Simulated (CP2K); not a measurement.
# BH3BrO− (SMILES O[BH2-]Br): AM1

Aim: the energy difference between two shapes of BH3BrO− at AM1, from 2 runs. 

Program for the calculation: CP2K 2026.2.

2 further runs of the same task are left out: 1 that didn't finish, 1 set aside as unsound or not needed.

### 1 The system as given

The species is BH3BrO− (6 atoms), meant as a singlet with charge -1. SMILES: `O[BH2-]Br`. The coordinates come from a GFN2-xTB relaxation. This is one conformer, not always the lowest.

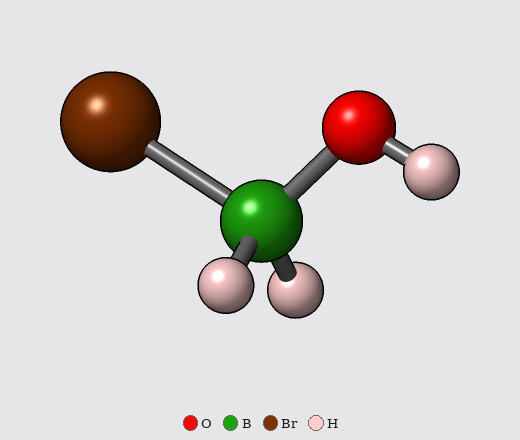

Viewed from a chosen angle; oxygen red, boron green, bromine brown, hydrogen pink.

### 2 The energy at AM1

Input file gas.inp:

```
&GLOBAL
 PROJECT_NAME gas
 RUN_TYPE ENERGY
 PRINT_LEVEL MEDIUM
&END GLOBAL

&FORCE_EVAL
 METHOD Quickstep
 &DFT
  CHARGE -1
  &QS
   METHOD AM1
   EPS_DEFAULT 1.0E-10
   &SE
    &COULOMB
     CUTOFF [angstrom] 50
     RC_RANGE [angstrom] 0
    &END COULOMB
    &EXCHANGE
     CUTOFF [angstrom] 50
     RC_RANGE [angstrom] 0
    &END EXCHANGE
   &END SE
  &END QS
  &POISSON
   PERIODIC NONE
   POISSON_SOLVER ANALYTIC
  &END POISSON
  &SCF
   SCF_GUESS ATOMIC
   EPS_SCF 1.0E-07
   MAX_SCF 80
   ADDED_MOS 8
   &DIAGONALIZATION
    ALGORITHM STANDARD
   &END DIAGONALIZATION
   &MIXING
    METHOD DIRECT_P_MIXING
    ALPHA 0.4
   &END MIXING
  &END SCF
  &PRINT
   &MOMENTS
    PERIODIC F
    REFERENCE COM
    MAX_MOMENT 1
   &END MOMENTS
   &MO ON
    ENERGIES T
    OCCUPATION_NUMBERS T
    NDIGITS 6
    &EACH
     QS_SCF 0
    &END EACH
    ADD_LAST NUMERIC
   &END MO
   &HIRSHFELD OFF
   &END HIRSHFELD
  &END PRINT
 &END DFT
 &SUBSYS
  &CELL
   ABC 11.1 10 10.3
   PERIODIC NONE
  &END CELL
  &COORD
   O      4.654175     4.040150     4.881900
   B      5.797155     4.946240     5.066780
   Br     7.087495     4.001970     6.283540
   H      4.012505     4.471010     4.323000
   H      6.391105     5.178200     4.016460
   H      5.481375     5.998030     5.617860
  &END COORD
 &END SUBSYS
&END FORCE_EVAL
```

The run is started by

```
OMP_NUM_THREADS=1 cp2k.psmp -i gas.inp -o gas.out
```

The program printed (excerpt; [...] marks lines left out):

```text
CP2K| version string:                                       CP2K version 2026.2
[...]
 GLOBAL| Method name                                                        CP2K
[...]
 GLOBAL| Run type                                                         ENERGY
[...]
 *** WARNING in qs_environment.F:2210 :: More added MOs requested than     ***
 *** available. The full set of unoccupied MOs will be used. Use           ***
 *** 'ADDED_MOS -1' to always use all available MOs and to get rid of this ***
[...]
                             - Atoms:                                          6
[...]
                             - Spherical basis functions:                     15
[...]
 Number of electrons:                                                         20
[...]
     1 P_Mix/Diag. 0.40E+00    0.0     0.61701392       -25.5847140308 -2.56E+01
[...]
    17 DIIS/Diag.  0.80E-07    0.0     0.00000005       -28.9608336103 -1.31E-13
  *** SCF run converged in    17 steps ***
  Core-core repulsion energy [eV]:                            807.32538727097767
  Core Hamiltonian energy [eV]:                             -1323.44622554160674
  Two-electron integral energy [eV]:                         -543.88704381193668
  Electronic energy [eV]:                                   -1595.38974744757502
  Total energy [eV]:                                         -788.06436017659735
  Atomic reference energy [eV]:                               782.72513115453023
  Heat of formation [kcal/mol]:                              -123.12555600405842
[...]
 SE_DIPOLE| Moment [Debye]         -1.63712268       0.98228980      -1.46537182
 SE_DIPOLE| Derivative [a.u.]       0.00000000       0.00000000       0.00000000
 ENERGY| Total FORCE_EVAL ( QS ) energy [hartree]            -28.960833610331861
[...]
```

It took 0.88 s on 1 thread of Intel Xeon 6975P-C (Granite Rapids), shared host; peak memory 0.18 GiB.

### 3 The distorted shape

Input file run.inp:

```
&GLOBAL
  PROJECT_NAME run
  RUN_TYPE ENERGY
  PRINT_LEVEL MEDIUM
&END

&FORCE_EVAL
  METHOD QS
  &DFT
    CHARGE -1
    &QS
      METHOD AM1
      EPS_DEFAULT 1.0E-10
      &SE
        &COULOMB
          CUTOFF [angstrom] 50
          RC_RANGE [angstrom] 0
        &END
        &EXCHANGE
          CUTOFF [angstrom] 50
          RC_RANGE [angstrom] 0
        &END
      &END
    &END
    &POISSON
      PERIODIC NONE
      POISSON_SOLVER ANALYTIC
    &END
    &SCF
      SCF_GUESS ATOMIC
      EPS_SCF 1.0E-07
      MAX_SCF 80
      ADDED_MOS 8
      &DIAGONALIZATION
        ALGORITHM STANDARD
      &END
      &MIXING
        METHOD DIRECT_P_MIXING
        ALPHA 0.4
      &END
    &END
    &PRINT
      &MOMENTS
        PERIODIC F
        REFERENCE COM
        MAX_MOMENT 1
      &END
      &MO ON
        ENERGIES T
        OCCUPATION_NUMBERS T
        NDIGITS 6
        &EACH
          QS_SCF 0
        &END
        ADD_LAST NUMERIC
      &END
      &HIRSHFELD OFF
      &END
    &END
  &END
  &SUBSYS
    &CELL
      ABC 11.1 10 10.3
      PERIODIC NONE
    &END
    &COORD
      O      4.750322     4.012680     4.884928
      B      5.826630     5.024500     4.960150
      Br     7.090388     4.010285     6.310246
      H      4.009612     4.456571     4.283227
      H      6.455908     5.223392     3.989754
      H      5.492752     5.989715     5.645516
    &END
  &END
&END
```

The run is started by

```
OMP_NUM_THREADS=1 cp2k.psmp run.inp > run.out
```

The program printed (excerpt; [...] marks lines left out):

```text
CP2K| version string:                                       CP2K version 2026.2
[...]
 GLOBAL| Method name                                                        CP2K
[...]
 GLOBAL| Run type                                                         ENERGY
[...]
 *** WARNING in qs_environment.F:2210 :: More added MOs requested than     ***
 *** available. The full set of unoccupied MOs will be used. Use           ***
 *** 'ADDED_MOS -1' to always use all available MOs and to get rid of this ***
[...]
                             - Atoms:                                          6
[...]
                             - Spherical basis functions:                     15
[...]
 Number of electrons:                                                         20
[...]
     1 P_Mix/Diag. 0.40E+00    0.0     0.64234131       -25.6487819786 -2.56E+01
[...]
    17 DIIS/Diag.  0.76E-07    0.0     0.00000007       -28.9452381273 -1.14E-13
  *** SCF run converged in    17 steps ***
  Core-core repulsion energy [eV]:                            801.05705514374870
  Core Hamiltonian energy [eV]:                             -1325.63755656193757
  Two-electron integral energy [eV]:                         -526.11896816658805
  Electronic energy [eV]:                                   -1588.69704064523148
  Total energy [eV]:                                         -787.63998550148290
  Atomic reference energy [eV]:                               782.72513115453023
  Heat of formation [kcal/mol]:                              -113.33924273456702
[...]
 SE_DIPOLE| Moment [Debye]         -1.23212744       0.55135122      -0.82477709
 SE_DIPOLE| Derivative [a.u.]       0.00000000       0.00000000       0.00000000
 ENERGY| Total FORCE_EVAL ( QS ) energy [hartree]            -28.945238127303451
[...]
```

It took 0.86 s on 1 thread of Intel Xeon 6975P-C (Granite Rapids), shared host; peak memory 0.18 GiB.

### 4 Summary of results

At AM1:

| quantity | value |
| --- | --- |
| first shape: total energy | -28.96083 Eh |
| first shape: HOMO energy | -3.79 eV |
| first shape: LUMO energy | 7.77 eV |
| first shape: HOMO–LUMO gap | 11.56 eV |
| first shape: heat of formation | -123.1 kcal/mol |
| distorted shape: total energy | -28.94524 Eh |
| distorted shape: HOMO energy | -3.91 eV |
| distorted shape: LUMO energy | 7.85 eV |
| distorted shape: HOMO–LUMO gap | 11.76 eV |
| distorted shape: heat of formation | -113.3 kcal/mol |
| energy change with the atoms displaced | 0.424 eV |

In words: With the atoms displaced the energy rises by 0.42 eV (40.9 kJ/mol). The first shape isn't relaxed at this level, so the change isn't measured from a minimum.
